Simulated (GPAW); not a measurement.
**VGe2N4 monolayer: work function by functional and basis**

How far do functional and basis move the work function of VGe2N4 monolayer?

Calculated with GPAW 26.7.0; GPAW, PAW setups; layer in a repeated cell with vacuum, relaxation of atoms and in-plane cell, in the first sound run; inputs show where later runs differ.

## (1) Starting point

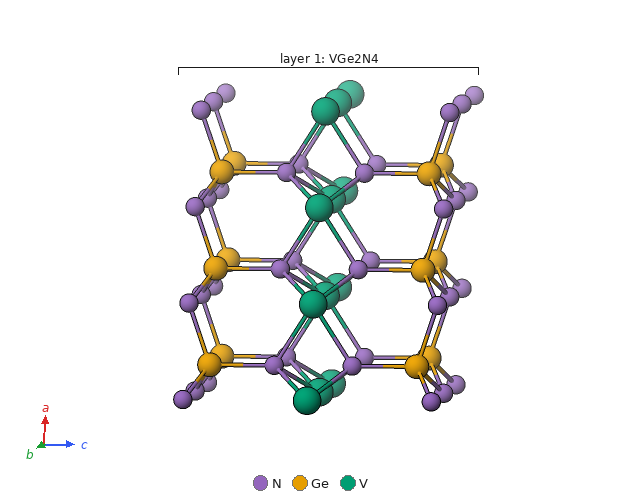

Start, viewed from the side, with the c axis across the page; nitrogen purple, germanium orange, vanadium teal. 3×2×1 cells are drawn. Bonds to atoms that aren't drawn are left out. Some periodic images of atoms are drawn too.

The cell holds 7 atoms: 4 N, 2 Ge and 1 V. Its edges and angles: a = 3.020 Å, b = 3.020 Å, c = 25.076 Å, α = 90.0°, β = 90.0°, γ = 120.0°. Vacuum lies along c.

## (2) Relaxation

The atoms are relaxed first, since the surface dipole, and with it the work function, follows the positions of the outer layers.

run.py reads:

```python
import json
import numpy as np
from ase import Atoms
from ase.filters import FrechetCellFilter
from ase.optimize import BFGS
from gpaw import GPAW, PW

slab = Atoms(
    ['N', 'Ge', 'N', 'V', 'N', 'Ge', 'N'],
    positions=[
        [0.00000, 0.00000, 9.00000],
        [-0.00000, 1.74360, 9.58776],
        [-0.00000, 1.74360, 11.42776],
        [0.00000, 0.00000, 12.53788],
        [-0.00000, 1.74360, 13.64799],
        [-0.00000, 1.74360, 15.48799],
        [0.00000, 0.00000, 16.07576]],
    cell=[[3.02, 0.0, 0.0], [-1.51, 2.6154, 0.0], [0.0, 0.0, 25.0758]],
    pbc=[True, True, True],
    magmoms=[0.0, 0.0, 0.0, 1.0, 0.0, 0.0, 0.0])

slab.calc = GPAW(mode=PW(600), xc='PBE', kpts={'size': (12, 12, 1), 'gamma': True},
                 occupations={'name': 'fermi-dirac', 'width': 0.05}, nbands='200%',
                 convergence={'density': 1e-05}, maxiter=200,
                 symmetry={'tolerance': 1e-3}, txt='slab.txt')
result = {}
# The in-plane cell is free; stress needs a cell that repeats along all three vectors
path = []
opt = BFGS(FrechetCellFilter(slab, mask=[1, 1, 0, 0, 0, 1]), maxstep=0.2)
opt.attach(lambda: path.append((slab.get_potential_energy(), slab.positions.tolist(), slab.get_forces().tolist())))
result['relaxed'] = bool(opt.run(fmax=0.02, steps=45))
result['path'] = path
result['cell'] = slab.cell.tolist()
print('in-plane lattice', slab.cell.cellpar().round(4)[[0, 1, 5]])
energy = slab.get_potential_energy()
fermi = slab.calc.get_fermi_level()
v = slab.calc.get_electrostatic_potential().mean((0, 1)) - fermi
n = slab.calc.get_pseudo_density().mean((0, 1))
L = slab.cell[2, 2]
z = np.arange(len(v)) * L / len(v)
low, high = slab.positions[:, 2].min(), slab.positions[:, 2].max()
below, above = np.interp([low - 6.8, high + 6.8], z, v)
slopes = [np.interp(x, z, np.gradient(v, z)) for x in (low - 6.8, high + 6.8)]
eps = np.array([[slab.calc.get_eigenvalues(k, s) for k in range(len(slab.calc.get_ibz_k_points()))]
                for s in range(slab.calc.get_number_of_spins())]) - fermi
top, bottom = eps[eps < 0].max(), eps[eps > 0].min()
dipole = slab.get_dipole_moment()[2]
print(f'energy {energy:.4f} eV, Fermi level {fermi:.4f} eV, dipole {dipole:.5f} e A')
print(f'potential 6.8 A off the faces, from the Fermi level: lower {below:.4f} eV, upper {above:.4f} eV')
print(f'slope of the potential there: lower {slopes[0]:.5f}, upper {slopes[1]:.5f} eV/A')
print(f'nearest levels on the mesh: {top:.4f} and {bottom:.4f} eV')
print('magnetic moment', round(slab.get_magnetic_moment(), 3))
result.update(energy=energy, fermi=fermi, dipole=dipole, below=below, above=above, slopes=slopes, edges=[top, bottom],
              z=z.tolist(), v=v.tolist(), n=n.tolist(), positions=slab.positions.tolist(),
              forces=slab.get_forces(apply_constraint=False).tolist(), moments=slab.get_magnetic_moments().tolist())
json.dump(result, open('result.json', 'w'))
```

Started as:

```console
OMP_NUM_THREADS=1 OPENBLAS_NUM_THREADS=1 python run.py
```

What it wrote:

```text
Step          Energy          fmax
BFGS:    0      -51.801901        0.802044
BFGS:    1      -51.823824        0.762200
BFGS:    2      -51.887114        0.866490
BFGS:    3      -51.906078        0.980621
BFGS:    4      -51.914354        0.659946
BFGS:    5      -51.915614        0.173877
BFGS:    6      -51.913935        0.084410
BFGS:    7      -51.913267        0.052934
BFGS:    8      -51.912658        0.039066
BFGS:    9      -51.911415        0.044975
BFGS:   10      -51.907983        0.043218
BFGS:   11      -51.906911        0.021740
BFGS:   12      -51.906764        0.006060
in-plane lattice [  2.973   2.973 120.   ]
energy -51.9042 eV, Fermi level -0.2190 eV, dipole 0.00068 e A
potential 6.8 A off the faces, from the Fermi level: lower 5.9515 eV, upper 5.9548 eV
slope of the potential there: lower -0.00129, upper -0.00035 eV/A
nearest levels on the mesh: -0.0454 and 0.1469 eV
magnetic moment 0.97
```

Elapsed: 31 min, on 1 thread of Intel Xeon Platinum 8559C (Emerald Rapids), shared host; peak memory 1 GiB.

This step gave:

```
dipole along the normal                    : 6.85e-4 e·Å
levels nearest the Fermi level on the mesh : -0.04539, 0.1469 eV from the Fermi level
site moments                               : 0.001706, 0.005343, -0.02893, 0.9071, -0.02893, 0.005343, 0.001706 μB
sum of the site moments                    : 0.8634 μB
```

The electrostatic potential energy of an electron (without an applied field's), less the Fermi level, planar mean oscillates, so the rows of the table below give means over windows of 1.13 Å about each position, cut where the curve ends. Its maxima inside the range that stand out by 2 % of the span (Å: eV): 10.7: 0.710, 11.8: -6.92, 13.2: -6.92, 14.4: 0.715. Its minima: 9.5: -23.2, 11.4: -12.0, 12.5: -17.7, 13.7: -12.0, 15.6: -23.2.

Electrostatic potential energy of an electron (without an applied field's), less the Fermi level, planar mean against z; means over each step:

```csv
z (Å),"electrostatic potential energy of an electron (without an applied field's), less the Fermi level, planar mean (eV)"
0.56,5.95
1.69,5.95
2.82,5.95
3.95,5.95
5.08,5.95
6.21,5.93
7.34,5.53
8.47,-6.80
9.60,-17.5
10.73,-2.30
11.86,-10.5
12.99,-11.7
14.12,-3.84
15.25,-14.2
16.38,-11.3
17.52,5.09
18.64,5.93
19.77,5.95
20.90,5.95
22.04,5.95
23.16,5.95
24.29,5.95
```

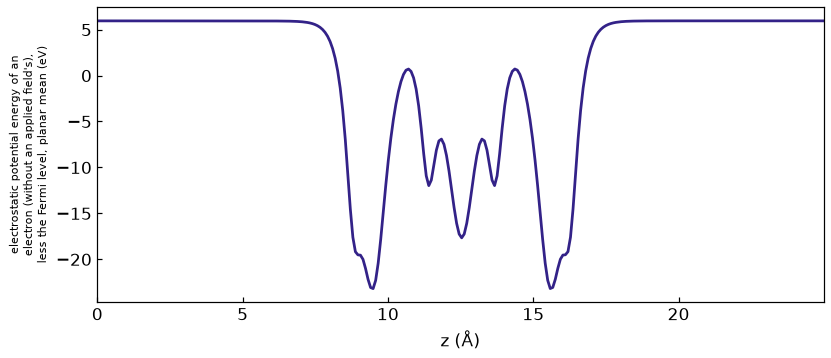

Electrostatic potential energy of an electron (without an applied field's), less the Fermi level, planar mean against z.

The pseudo valence density, planar mean oscillates, so the rows of the table below give means over windows of 2.5 Å about each position, cut where the curve ends. Its maxima inside the range that stand out by 2 % of the span (Å: e/Å³): 8.9: 0.876, 9.9: 0.323, 11.5: 0.738, 12.5: 1.94, 13.6: 0.738, 15.2: 0.323, 16.2: 0.876. Its minima: 9.6: 0.143, 10.4: 0.217, 11.8: 0.648, 13.2: 0.648, 14.6: 0.217, 15.5: 0.143.

The pseudo valence density, planar mean by z; means over each step:

```csv
z (Å),"pseudo valence density, planar mean (e/Å³)"
5.0,4.9e-5
7.5,0.157
10.0,0.417
12.5,0.975
15.0,0.411
17.5,0.182
20.0,6.5e-5
```

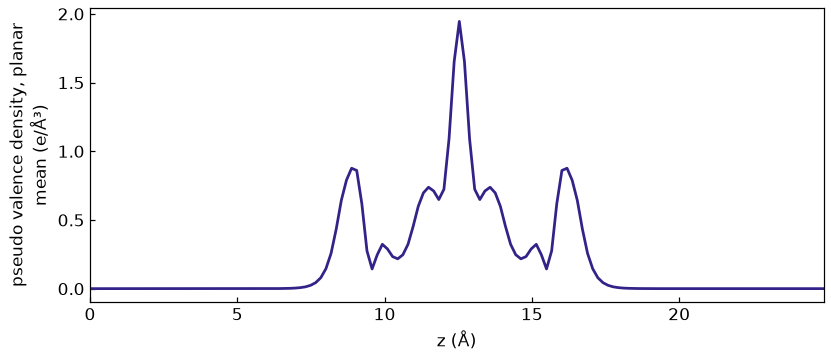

Pseudo valence density, planar mean against z.

Site moment by atom:

```csv
atom,site moment (μB)
N1,0.002
Ge2,0.005
N3,-0.029
V4,0.907
N5,-0.029
Ge6,0.005
N7,0.002
```

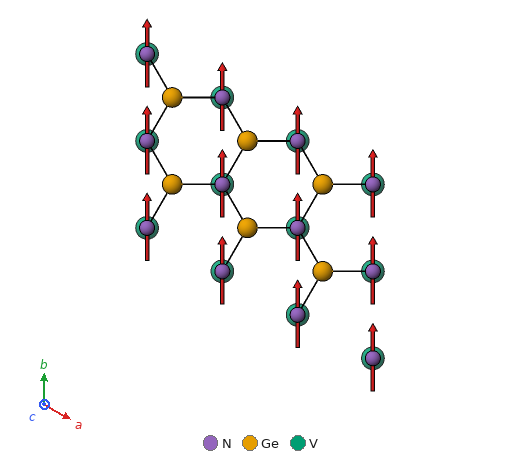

Site moment as arrows, the longest 0.907 μB. Up and down stand for the sign. Arrows give size and sign along the axis of quantisation, drawn up and down the page. Bonds to atoms that aren't drawn are left out. 3×2×1 cells are drawn. Some periodic images of atoms are drawn too.

The relaxation lowered the energy of the cell by 0.104 eV (energies extrapolated to zero smearing; the optimiser's log prints free energies). The largest force left on a free atom is 0.0061 eV/Å.

## (3) The slab's potential

With the geometry fixed, the planar mean of the potential gives the vacuum level on each side.

This step: GPAW, PAW setups; slab in vacuum (GPAW 26.7.0).

The cell differs from the one that the last finished run ended in (c 25.076 → 25.437 Å).

run.py: that of step 2 with these lines changed.

```diff
@@ -3,4 +3,2 @@
 from ase import Atoms
-from ase.filters import FrechetCellFilter
-from ase.optimize import BFGS
 from gpaw import GPAW, PW
@@ -11,25 +9,18 @@
         [0.00000, 0.00000, 9.00000],
-        [-0.00000, 1.74360, 9.58776],
-        [-0.00000, 1.74360, 11.42776],
-        [0.00000, 0.00000, 12.53788],
-        [-0.00000, 1.74360, 13.64799],
-        [-0.00000, 1.74360, 15.48799],
-        [0.00000, 0.00000, 16.07576]],
-    cell=[[3.02, 0.0, 0.0], [-1.51, 2.6154, 0.0], [0.0, 0.0, 25.0758]],
-    pbc=[True, True, True],
+        [0.00000, 1.71646, 9.68067],
+        [0.00000, 1.71646, 11.57415],
+        [0.00000, 0.00000, 12.71850],
+        [0.00000, 1.71646, 13.86285],
+        [0.00000, 1.71646, 15.75633],
+        [0.00000, 0.00000, 16.43701]],
+    cell=[[2.97299, -0.0, 0.0], [-1.48649, 2.57469, 0.0], [0.0, 0.0, 25.437]],
+    pbc=[True, True, False],
     magmoms=[0.0, 0.0, 0.0, 1.0, 0.0, 0.0, 0.0])
 
-slab.calc = GPAW(mode=PW(600), xc='PBE', kpts={'size': (12, 12, 1), 'gamma': True},
+slab.calc = GPAW(mode=PW(500), xc='PBE', kpts={'size': (12, 12, 1), 'gamma': True},
                  occupations={'name': 'fermi-dirac', 'width': 0.05}, nbands='200%',
                  convergence={'density': 1e-05}, maxiter=200,
+                 poissonsolver={'dipolelayer': 'xy'},
                  symmetry={'tolerance': 1e-3}, txt='slab.txt')
 result = {}
-# The in-plane cell is free; stress needs a cell that repeats along all three vectors
-path = []
-opt = BFGS(FrechetCellFilter(slab, mask=[1, 1, 0, 0, 0, 1]), maxstep=0.2)
-opt.attach(lambda: path.append((slab.get_potential_energy(), slab.positions.tolist(), slab.get_forces().tolist())))
-result['relaxed'] = bool(opt.run(fmax=0.02, steps=45))
-result['path'] = path
-result['cell'] = slab.cell.tolist()
-print('in-plane lattice', slab.cell.cellpar().round(4)[[0, 1, 5]])
 energy = slab.get_potential_energy()
```

What it wrote:

```text
energy -50.2505 eV, Fermi level -0.2757 eV, dipole 0.00163 e A
potential 6.8 A off the faces, from the Fermi level: lower 5.9303 eV, upper 5.9291 eV
slope of the potential there: lower -0.00112, upper 0.00112 eV/A
nearest levels on the mesh: -0.0443 and 0.1449 eV
magnetic moment 0.97
```

It took 1.8 min on 1 thread; peak memory 0.38 GiB.

This step gave:

```
dipole along the normal                    : 0.001633 e·Å
levels nearest the Fermi level on the mesh : -0.04427, 0.1449 eV from the Fermi level
upper work function                        : 5.929 eV
lower work function                        : 5.930 eV
site moments                               : 0.001657, 0.005364, -0.02856, 0.9060, -0.02856, 0.005364, 0.001657 μB
sum of the site moments                    : 0.8629 μB
```

The electrostatic potential energy of an electron (without an applied field's), less the Fermi level, planar mean oscillates, so the rows of the table below give means over windows of 1.13 Å about each position, cut where the curve ends. Its maxima inside the range that stand out by 2 % of the span (Å: eV): 10.8: 0.663, 12.0: -6.98, 13.5: -6.98, 14.6: 0.663. Its minima: 9.6: -23.2, 11.6: -12.0, 12.7: -17.7, 13.8: -12.0, 15.8: -23.2.

Table of electrostatic potential energy of an electron (without an applied field's), less the Fermi level, planar mean by z; means over each step:

```
z (Å)  electrostatic potential energy of an electron (without an applied field's), less the Fermi level, planar mean (eV)
 0.56                                                                                                                5.93
 1.69                                                                                                                5.93
 2.82                                                                                                                5.93
 3.95                                                                                                                5.93
 5.08                                                                                                                5.93
 6.21                                                                                                                5.92
 7.34                                                                                                                5.69
 8.47                                                                                                               -2.98
 9.60                                                                                                               -19.4
10.73                                                                                                               -2.24
11.86                                                                                                               -9.35
12.99                                                                                                               -12.7
14.12                                                                                                               -5.29
15.25                                                                                                               -10.8
16.38                                                                                                               -15.2
17.52                                                                                                                4.33
18.64                                                                                                                5.88
19.77                                                                                                                5.92
20.90                                                                                                                5.93
22.04                                                                                                                5.93
23.16                                                                                                                5.93
24.29                                                                                                                5.93
```

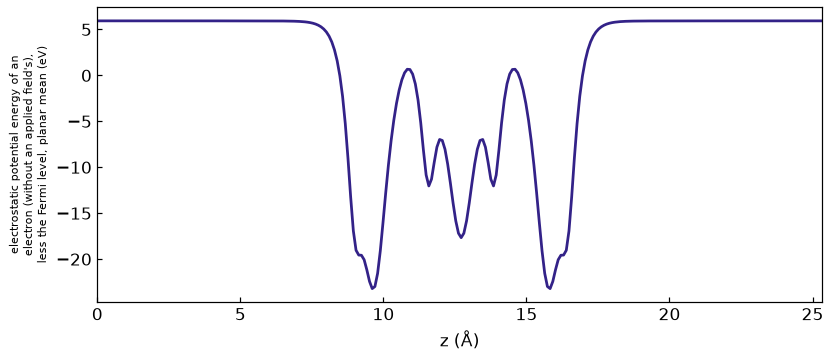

Electrostatic potential energy of an electron (without an applied field's), less the Fermi level, planar mean, plotted against z.

The pseudo valence density, planar mean oscillates, so the rows of the table below give means over windows of 2 Å about each position, cut where the curve ends. Its maxima inside the range that stand out by 2 % of the span (Å: e/Å³): 9.0: 0.866, 10.2: 0.319, 11.7: 0.736, 12.8: 1.85, 13.8: 0.736, 15.3: 0.319, 16.4: 0.866. Its minima: 9.8: 0.155, 10.6: 0.219, 12.1: 0.647, 13.4: 0.647, 14.9: 0.219, 15.6: 0.155.

Table of pseudo valence density, planar mean by z; means over each step:

```csv
z (Å),"pseudo valence density, planar mean (e/Å³)"
4,2.0e-6
6,4.1e-4
8,0.225
10,0.384
12,0.965
14,0.568
16,0.485
18,0.0514
20,6.6e-5
```

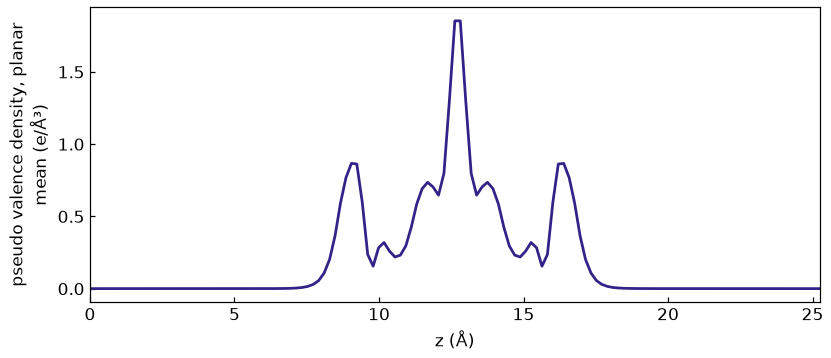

Pseudo valence density, planar mean against z.

Force by atom:

| atom | x (eV/Å) | y (eV/Å) | z (eV/Å) | size |
| --- | --- | --- | --- | --- |
| N1 | 0.0000 | 0.0000 | -0.0204 | 0.0204 |
| Ge2 | 0.0000 | 0.0000 | 0.0667 | 0.0667 |
| N3 | 0.0000 | 0.0000 | -0.0557 | 0.0557 |
| V4 | 0.0000 | 0.0000 | 0.0000 | 0.0000 |
| N5 | 0.0000 | 0.0000 | 0.0557 | 0.0557 |
| Ge6 | 0.0000 | 0.0000 | -0.0667 | 0.0667 |
| N7 | 0.0000 | 0.0000 | 0.0204 | 0.0204 |

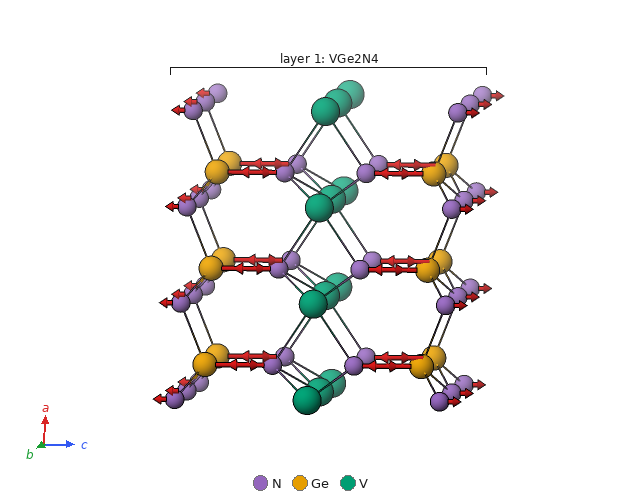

Force as arrows, the longest 0.0667 eV/Å. Bonds to atoms that aren't drawn are left out. 3×2×1 cells are drawn. Some periodic images of atoms are drawn too.

The potential is flat to 0.001 eV/Å where it is read, so the vacuum is wide enough.

## (4) Self-consistent run: xc = "RPBE"

The same geometry under RPBE, to see how far the functional moves the levels against the vacuum.

run.py: that of step 3 with these lines changed.

```diff
@@ -19,3 +19,3 @@
 
-slab.calc = GPAW(mode=PW(500), xc='PBE', kpts={'size': (12, 12, 1), 'gamma': True},
+slab.calc = GPAW(mode=PW(500), xc='RPBE', kpts={'size': (12, 12, 1), 'gamma': True},
                  occupations={'name': 'fermi-dirac', 'width': 0.05}, nbands='200%',
```

What it wrote:

```text
energy -47.3673 eV, Fermi level -0.1132 eV, dipole 0.00163 e A
potential 6.8 A off the faces, from the Fermi level: lower 5.7625 eV, upper 5.7613 eV
slope of the potential there: lower -0.00110, upper 0.00110 eV/A
nearest levels on the mesh: -0.0971 and 0.1961 eV
magnetic moment 0.988
```

It took 1.8 min on 1 thread; peak memory 0.38 GiB.

Numbers from this step:

* dipole along the normal: 0.001627 e·Å
* levels nearest the Fermi level on the mesh: -0.09711, 0.1961 eV from the Fermi level
* upper work function: 5.761 eV
* lower work function: 5.762 eV
* site moments: 0.001531, 0.005581, -0.03297, 0.9380, -0.03297, 0.005581, 0.001531 μB
* sum of the site moments: 0.8863 μB

The electrostatic potential energy of an electron (without an applied field's), less the Fermi level, planar mean oscillates, so the rows of the table below give means over windows of 1.13 Å about each position, cut where the curve ends. Its maxima inside the range that stand out by 2 % of the span (Å: eV): 10.8: 0.510, 12.0: -7.13, 13.5: -7.13, 14.6: 0.510. Its minima: 9.6: -23.4, 11.6: -12.2, 12.7: -17.8, 13.8: -12.2, 15.8: -23.4.

Table of electrostatic potential energy of an electron (without an applied field's), less the Fermi level, planar mean by z; means over each step:

| z (Å) | electrostatic potential energy of an electron (without an applied field's), less the Fermi level, planar mean (eV) |
| --- | --- |
| 0.56 | 5.76 |
| 1.69 | 5.76 |
| 2.82 | 5.76 |
| 3.95 | 5.76 |
| 5.08 | 5.76 |
| 6.21 | 5.75 |
| 7.34 | 5.52 |
| 8.47 | -3.14 |
| 9.60 | -19.6 |
| 10.73 | -2.40 |
| 11.86 | -9.50 |
| 12.99 | -12.9 |
| 14.12 | -5.44 |
| 15.25 | -10.9 |
| 16.38 | -15.3 |
| 17.52 | 4.17 |
| 18.64 | 5.71 |
| 19.77 | 5.75 |
| 20.90 | 5.76 |
| 22.04 | 5.76 |
| 23.16 | 5.76 |
| 24.29 | 5.76 |

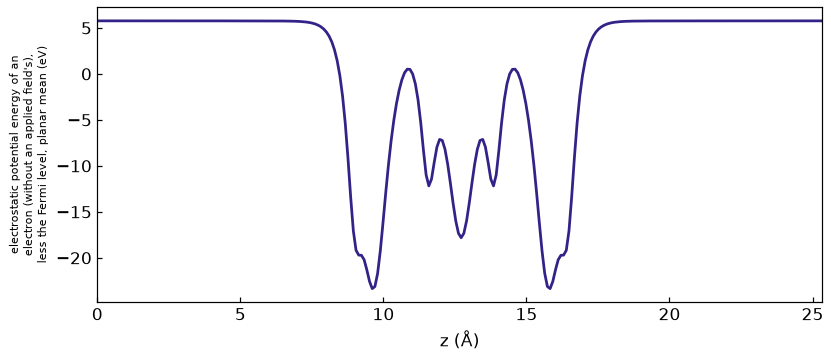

Electrostatic potential energy of an electron (without an applied field's), less the Fermi level, planar mean against z.

The pseudo valence density, planar mean oscillates, so the rows of the table below give means over windows of 2.5 Å about each position, cut where the curve ends. Its maxima inside the range that stand out by 2 % of the span (Å: e/Å³): 9.0: 0.865, 10.2: 0.317, 11.7: 0.735, 12.8: 1.85, 13.8: 0.735, 15.3: 0.317, 16.4: 0.865. Its minima: 9.8: 0.156, 10.6: 0.218, 12.1: 0.647, 13.4: 0.647, 14.9: 0.218, 15.6: 0.156.

Table of pseudo valence density, planar mean by z; means over each step:

```csv
z (Å),"pseudo valence density, planar mean (e/Å³)"
5.0,3.2e-5
7.5,0.104
10.0,0.427
12.5,0.966
15.0,0.401
17.5,0.244
20.0,1.3e-4
```

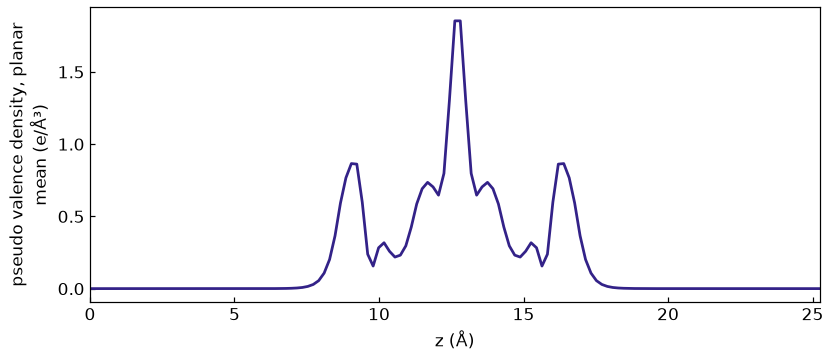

Pseudo valence density, planar mean against z.

Force by atom:

```
atom  x (eV/Å)  y (eV/Å)  z (eV/Å)   size
  N1     0.000     0.000    -0.240  0.240
 Ge2     0.000     0.000     0.089  0.089
  N3     0.000     0.000    -0.190  0.190
  V4     0.000     0.000     0.000  0.000
  N5     0.000     0.000     0.190  0.190
 Ge6     0.000     0.000    -0.089  0.089
  N7     0.000     0.000     0.240  0.240
```

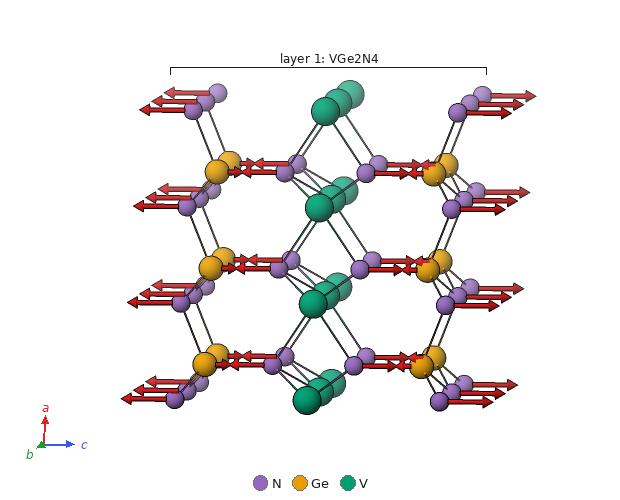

Force as arrows, the longest 0.240 eV/Å. Bonds to atoms that aren't drawn are left out. 3×2×1 cells are drawn. Some periodic images of atoms are drawn too.

The upper face's work function is 5.761 eV, against 5.929 eV in the first plane-wave PBE run at this geometry.

(Continued in part 2 of 2.)

[Logs are printed without paths, hosts, clocks, repeated set-up lines and the standing remarks that a program may print on its own settings, such as how far it seeks lower states.]

[Hosts, paths, dates, database ids (printed as entryN), source tags and the programs' standing remarks are cut or masked in the printed files.]
